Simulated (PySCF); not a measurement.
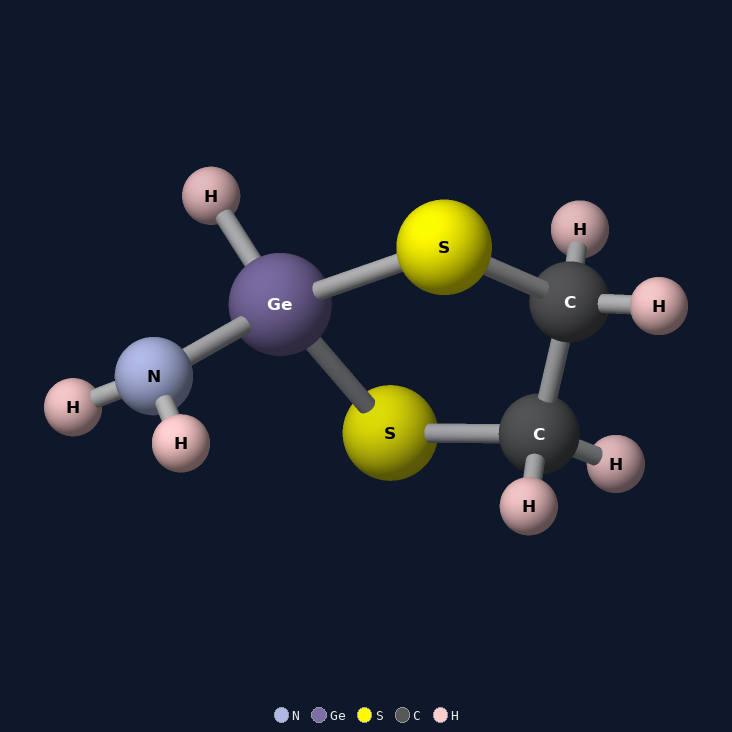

Ball-and-stick drawing of a structure. Every bond is drawn as one stick, whatever its order.

The computed structure is the end point of a GFN2-xTB optimisation. No frequency run is at hand to confirm it as a minimum.

**Which formula does it have?**

C₂H₇GeNS₂, 13 atoms: 2 carbon, 7 hydrogen, 1 germanium, 1 nitrogen and 2 sulfur.

**Write the SMILES.**

[NH2][GeH]1[S]CC[S]1

**How many bonds of each kind are drawn?**

4 C–H, 2 Ge–S, 2 C–S, 2 N–H, 1 Ge–N, 1 C–C, 1 Ge–H.

**Which point group does it belong to?**

C1.

More results for the same structure follow; atom numbers are the same in all pictures, views and colours differ.

## Spin–spin coupling

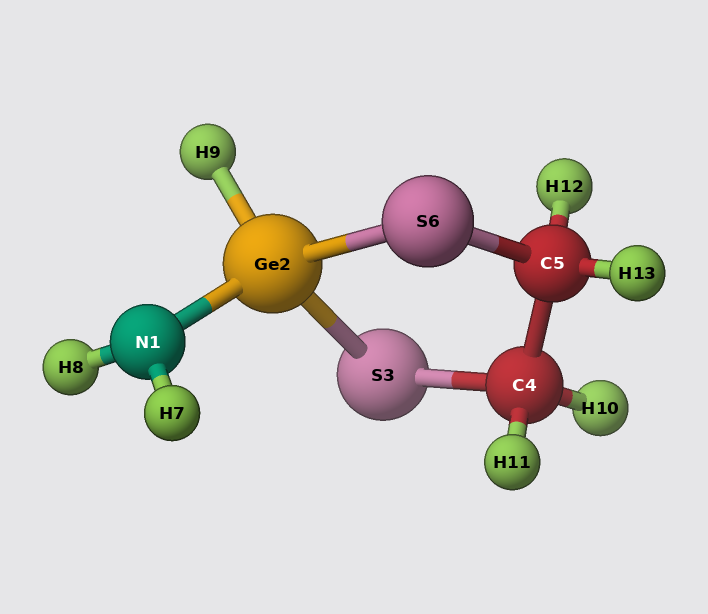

No frequency run is at hand to confirm it as a minimum. Properties computed with B3LYP/pcJ-1 (pcSseg-1 on Ge) indirect spin-spin coupling, non-relativistic, gas phase (PySCF 2.14.0). Isotopes: 13C, 1H, 15N, 33S.

Give the spin–spin coupling constants of these pairs, with the number of bonds between them: N1/H8, N1/H7, N1/H9, N1/S6.

```json
{"pair": "N1, H8", "bonds apart": "1", "J (Hz)": "−75.8"}
{"pair": "N1, H7", "bonds apart": "1", "J (Hz)": "−75.1"}
{"pair": "N1, H9", "bonds apart": "2", "J (Hz)": "−18.2"}
{"pair": "N1, S6", "bonds apart": "2", "J (Hz)": "−1.9"}
```

## Dipole moment

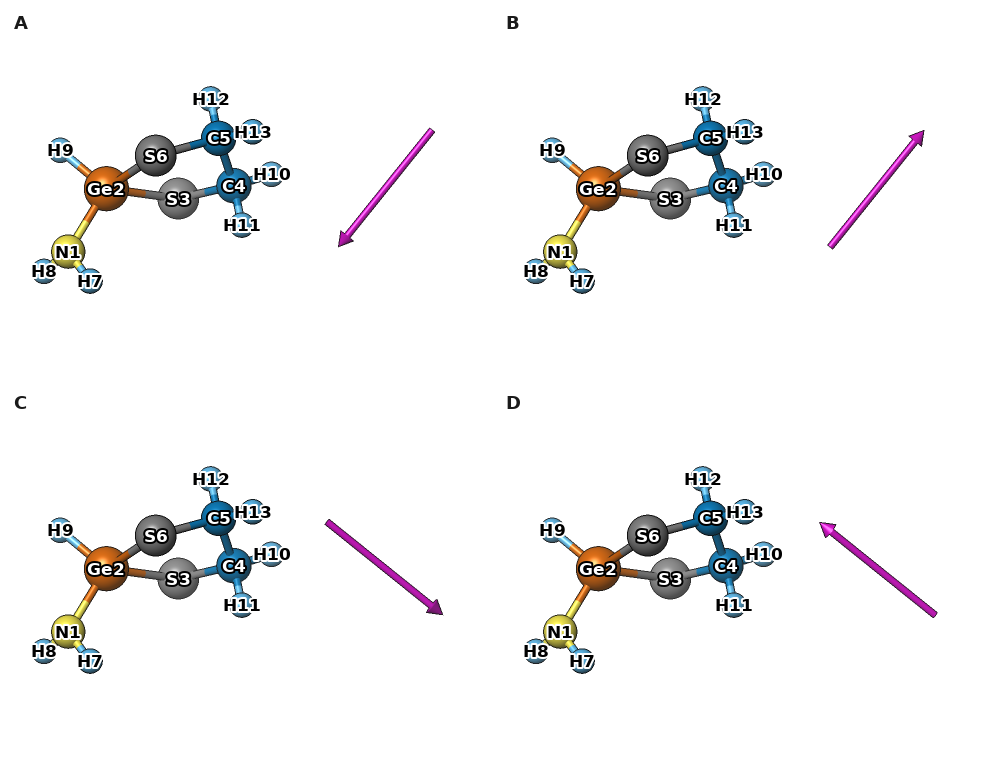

The same molecule four times, each with an arrow. No frequency run is at hand to confirm it as a minimum. Properties computed with B3LYP/pcJ-1 (pcSseg-1 on Ge), gas phase (PySCF 2.14.0).

**Which arrow points along the dipole moment, from the negative to the positive end?**

C. The dipole moment is 1.23 D; it points from the side of H9 to the side of H10, H11 (the outermost atoms at the two ends).

## Quadrupole coupling

No frequency run is at hand to confirm it as a minimum. Electric field gradients from the ground-state density, B3LYP/pcJ-1 (pcSseg-1 on Ge) (PySCF 2.14.0), non-relativistic apart from any core potentials.

Give the largest field-gradient component, the quadrupole coupling constant and the asymmetry for 14N at N1 (Q = 20.44 mb), 73Ge at Ge2 (Q = −196 mb), 33S at S3 (Q = −67.81 mb), 33S at S6 (Q = −67.81 mb), 2H at H7 (Q = 2.86 mb), 2H at H8 (Q = 2.86 mb), 2H at H9 (Q = 2.86 mb), 2H at H10 (Q = 2.86 mb).

| atom | V_zz (a.u.) | e²qQ/h (MHz) | η |
| --- | --- | --- | --- |
| N1 | −0.963 | −4.62 | 0.14 |
| Ge2 | 1.138 | −52.4 | 0.68 |
| S3 | −2.429 | 38.7 | 0.69 |
| S6 | −2.464 | 39.3 | 0.65 |
| H7 | 0.401 | 0.270 | 0.17 |
| H8 | 0.407 | 0.273 | 0.17 |
| H9 | 0.142 | 0.096 | 0.02 |
| H10 | 0.294 | 0.198 | 0.04 |

The geometry is semi-empirical. Around Ge such bond lengths and angles can be off by a tenth of an ångström or more and by several degrees, and values that hang on the shape move with them.

The PySCF run behind this (13 atoms in its input) took 2.1 min of wall time on one thread (processor not recorded).
